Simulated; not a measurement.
# GeI4: what a guessed cell relaxes into

Where does this trial cell of GeI4 go when cell and atoms are let free?

Computed with an electronic-structure code (DFT PBE, scalar-relativistic, plane waves, PAW, unless a step's input says otherwise).

## (1) The starting structure

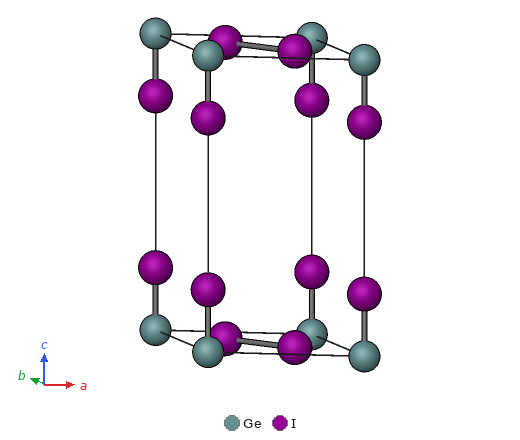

Start, viewed slightly off an axis; germanium teal, iodine purple. Atoms on the faces are drawn again on the opposite ones.

Structure file:

```cif
data_structure
_symmetry_space_group_name_H-M 'P 1'
_symmetry_Int_Tables_number 1
_cell_length_a 5.2845
_cell_length_b 5.2845
_cell_length_c 9.9584
_cell_angle_alpha 90.000
_cell_angle_beta 90.000
_cell_angle_gamma 120.000
_cell_volume 240.84
loop_
_atom_site_label
_atom_site_type_symbol
_atom_site_fract_x
_atom_site_fract_y
_atom_site_fract_z
_atom_site_occupancy
Ge1 Ge 0.00000 0.00000 0.00000 1
I1 I 0.33333 0.66667 0.00000 1
I2 I 0.66667 0.33333 0.00000 1
I3 I 0.00000 0.00000 0.78983 1
I4 I 0.00000 0.00000 0.21017 1
```

A structure generator made this guess: random cell by space group and Wyckoff sites (P6/mmm, No. 191). Its size is a rough estimate.

## (2) The guess as it stands, on a coarse mesh

Input file input.yaml:

```yaml
crystal:
  lattice:
    - [5.28445494, 0.0, 0.0]
    - [-2.64222747, 4.57647222, 0.0]
    - [0.0, 0.0, 9.95844324]
  atoms:
    - { symbol: Ge, position: [0.0, 0.0, 0.0] }
    - { symbol: I, position: [0.33333333, 0.66666667, 0.0] }
    - { symbol: I, position: [0.66666667, 0.33333333, 0.0] }
    - { symbol: I, position: [0.0, 0.0, 0.78982809] }
    - { symbol: I, position: [0.0, 0.0, 0.21017191] }
basis:
  ecutwfc: 420
kpoints:
  mp_grid: { grid: [6, 6, 2] }
hamiltonian:
  xc: pbe
scf:
  occupations: { method: gaussian, width: 0.1 }
  lower_state_search: "off"
output:
  forces: true
  stress: true
  eigenvalues: true
```

Started as:

```console
$ dft run input.yaml --threads 1 --pin off --max-ram 2560MiB --backend cpu --events-out ev --progress --plain --runs-dir out
```

Log, cut to the lines that bear on the results:

```text
Warning: RAYON_NUM_THREADS=1 ignored (pool sized by the plan → 1); use --threads N
[...]
Pseudopotentials: kind: paw
Pseudopotential: Ge, paw, valence charge 14, recommended cutoff 420 eV (normal), Ge.paw
Pseudopotential: I, paw, valence charge 17, recommended cutoff 420 eV (normal), I.paw
Functional definition: PBE
[...]
Crystal: 5 atoms, lattice volume = 240.837 Å³
Basis set: ecut = 420 eV, 4731 PW (Γ), exchange–correlation on 72×72×144 points (8 copies of the dense FFT grid, shifted against one another)
Bands: 50, of which v1, the nominal top of the filled ones, is band 41 counted from 1 (40 counted from 0)
Symmetry: 24 space group operations
Space group: P6/mmm (ITA 191), of the structure as read, at distance tolerance 6.2e-5 Å
[...]
SCF converged after 8 iterations
Free energy (F): -34340.616042 eV
[...]
E sigma→0 (E₀):  -34340.613209 eV
Entropy (-TS):   -0.005667 eV (-1.133 meV/atom)
Fermi energy:    4.957740 eV
[...]
--- Forces (eV/Å), atoms counted from 1 ---
  atom   1  Ge     0.00000000    -0.00000000     0.00000000
  atom   2  I      0.00000000    -0.00000000    -0.00000000
  atom   3  I      0.00000000     0.00000000     0.00000000
  atom   4  I      0.00000000    -0.00000000   -10.97108115
  atom   5  I      0.00000000     0.00000000    10.97108115
[...]
--- Stress (GPa, compression-positive) ---
        7.801827      -0.000000       0.000000
       -0.000000       7.801827       0.000000
        0.000000       0.000000      30.453356
  P = ⅓ Tr σ = 15.3523 GPa (153.523 kbar)
--- Band table (eV; the first three rows and the last of 14) ---
[...]
```

Run time: 13 s. Hardware: 1 thread of Arm Neoverse V1, shared host; peak memory 0.5 GiB.

The probe gives pressure 15.4 GPa, largest force 10.97 eV/Å, gap on this mesh none (metal). A cheap, loose relaxation comes first.

(Continued in part 2 of 3.)
